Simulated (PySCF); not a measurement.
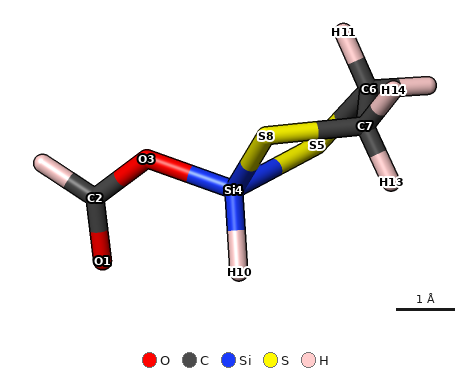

The structure (stick view, seen at a tilt; atoms are numbered from 1 in the order of the input).

Run report: C$_{3}$H$_{6}$O$_{2}$S$_{2}$Si, excited-state calculation

- system: C$_{3}$H$_{6}$O$_{2}$S$_{2}$Si, SMILES O=CO[SiH]1SCCS1
- method: TDDFT CAM-B3LYP/def2-SVPD, vertical, gas phase, core orbitals frozen in the response (PySCF 2.14.0)

The geometry comes from this level: GFN2-xTB. It belongs to a series of runs on one base structure; here: H on Si replaced by OCHO.

### Input file
```
{"job": {"kind": "uv", "xc": "CAM-B3LYP", "basis": "def2-SVPD", "nstates": 8, "ntriplets": 3}, "charge": 0, "multiplicity": 1}
O      3.686247     0.263248    -0.252911
C      3.236109     0.016700     0.820342
O      1.959829     0.057355     1.137683
Si     0.742074     0.407407     0.083658
S     -0.240071    -1.347096    -0.630050
C     -1.854954    -0.978038     0.157036
C     -2.102247     0.508152     0.267243
S     -0.789525     1.311496     1.247998
H      3.837826    -0.277927     1.695387
H      1.158460     1.252499    -1.017454
H     -1.851837    -1.444681     1.141707
H     -2.613421    -1.451824    -0.464951
H     -2.128462     0.981229    -0.713653
H     -3.040706     0.701009     0.785825
```

The first line tells a small driver script what to run in PySCF; the rest is the geometry in Å.

Run as:
```bash
OMP_NUM_THREADS=1 python <driver script> task.json out
```

### The program's output
```
coarse grid: 14024 points
cycle   1  E = -1353.3941059908  dE =  1.494e+00  |g| = 9.469e-01  |ddm| = 5.506e+00
cycle   2  E = -1353.2444121508  dE =  1.497e-01  |g| = 1.358e+00  |ddm| = 2.539e+00
cycle   3  E = -1353.5771005439  dE = -3.327e-01  |g| = 1.749e-01  |ddm| = 1.390e+00
cycle   4  E = -1353.5821433493  dE = -5.043e-03  |g| = 7.419e-02  |ddm| = 2.213e-01
cycle   5  E = -1353.5831263822  dE = -9.830e-04  |g| = 1.476e-02  |ddm| = 8.224e-02
cycle   6  E = -1353.5831821627  dE = -5.578e-05  |g| = 3.936e-03  |ddm| = 3.405e-02
cycle   7  E = -1353.5831872997  dE = -5.137e-06  |g| = 1.073e-03  |ddm| = 1.098e-02
final grid: 123696 points
cycle   8  E = -1353.7501385171  dE = -2.600e-05  |g| = 2.726e-03  |ddm| = 4.928e-02
cycle   9  E = -1353.7501378608  dE =  6.563e-07  |g| = 3.482e-03  |ddm| = 7.750e-03
cycle  10  E = -1353.7501402710  dE = -2.410e-06  |g| = 4.246e-04  |ddm| = 3.652e-03
cycle  11  E = -1353.7501402966  dE = -2.557e-08  |g| = 2.908e-04  |ddm| = 6.924e-04
cycle  12  E = -1353.7501403141  dE = -1.756e-08  |g| = 5.076e-05  |ddm| = 3.900e-04
cycle  13  E = -1353.7501403149  dE = -7.813e-10  |g| = 1.572e-05  |ddm| = 1.040e-04
```

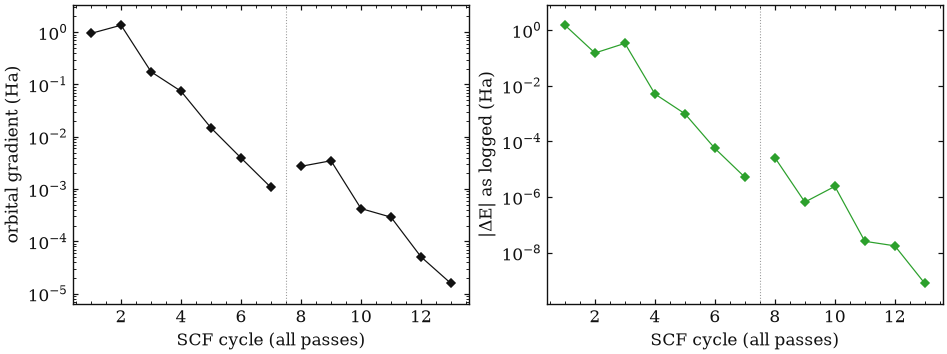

Convergence of the self-consistent field: orbital gradient and size of the energy change against the SCF cycle. The dotted line marks the change from a coarse to the final integration grid. The first 7 cycles use a coarse grid, the final grid takes over at cycle 8, and the field converges after 13 cycles in all.

```
converged SCF energy = -1353.7501403149

Static polarisability (au): isotropic 101.653, principal 83.915 100.329 120.713

Singlet excitations
state   eV       nm        f      main configurations
  1   5.2790    234.9   0.00032   H->L 0.84
  2   5.4807    226.2   0.00467   H-1->L 0.81
  3   5.7264    216.5   0.00132   H-3->L+1 0.67, H-1->L+1 0.16
  4   6.3514    195.2   0.01637   H->L+1 0.65, H->L+3 0.08
  5   6.5043    190.6   0.01195   H-1->L+1 0.35, H->L+2 0.16, H-1->L+3 0.13
  6   6.9256    179.0   0.00831   H->L+2 0.40, H-2->L 0.14, H->L+3 0.13
  7   6.9832    177.5   0.01586   H-2->L 0.39, H->L+3 0.12
  8   7.0461    176.0   0.02821   H-1->L+2 0.22, H-1->L+1 0.13, H->L+1 0.13

Triplet excitations (Tamm-Dancoff, eV): 4.9057 5.0805 5.1886
```

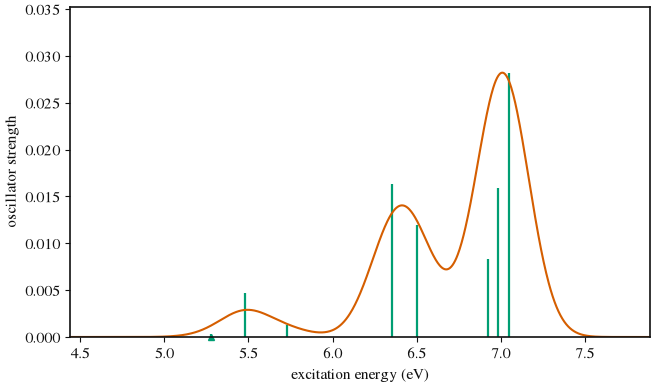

Computed excitations as sticks (degenerate states added up, dark ones marked on the axis), with a Gaussian envelope of 0.35 eV full width at half maximum, scaled to the tallest. Of the 8 states the lowest lies at 5.28 eV (f = 0.000); the strongest line is at 7.05 eV, or 176 nm (f = 0.028).

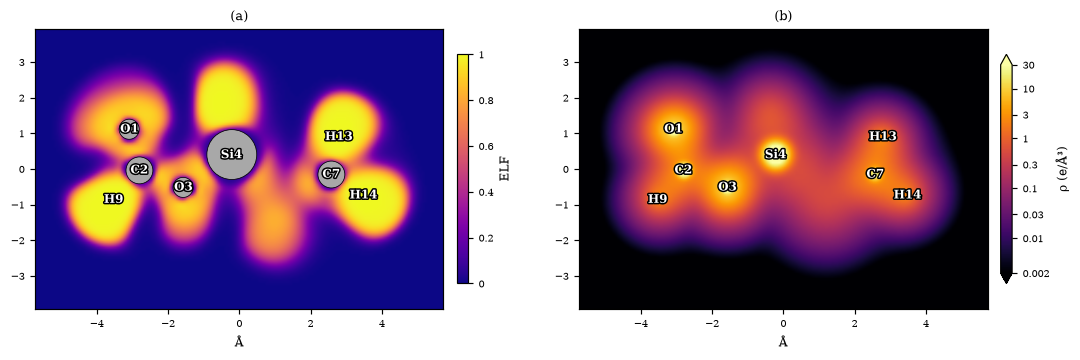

(a) ELF; (b) electron density on the plane of atoms O1, C2 and H9. Grey discs, where drawn, cover atomic cores. Si–O (1.65 Å): ρ is about 1.1 e/Å³ halfway; the ELF peaks at about 0.90 between the atoms (a shared but strongly polarised pair).

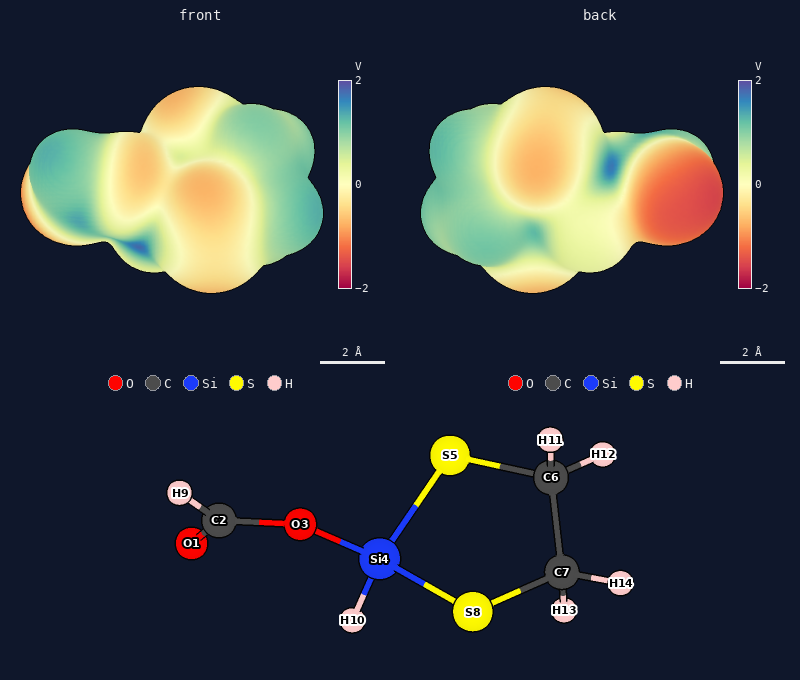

The electrostatic potential painted on the density surface at 0.002 e/bohr³, seen face on and from behind; red is negative and blue positive. The bare structure is drawn below in the same view. A positive charge is drawn to the negative regions and a negative charge to the positive ones. Its dipole moment is 2.93 D.

### Summary

```json
{"quantity": "outcome", "value": "converged"}
{"quantity": "total energy", "value": "−1353.750140 hartree"}
{"quantity": "HOMO", "value": "−8.57 eV"}
{"quantity": "LUMO", "value": "0.25 eV"}
{"quantity": "dipole moment", "value": "2.93 D"}
{"quantity": "mean polarisability", "value": "101.65 a.u."}
{"quantity": "lowest singlet excitation", "value": "5.28 eV"}
{"quantity": "hardware", "value": "1 CPU thread, shared host"}
{"quantity": "wall time", "value": "1.7 min"}
{"quantity": "peak memory", "value": "1.1 GiB"}
```

Hardware: one thread of Intel Xeon at 2.7 GHz. The machine was shared with other jobs.
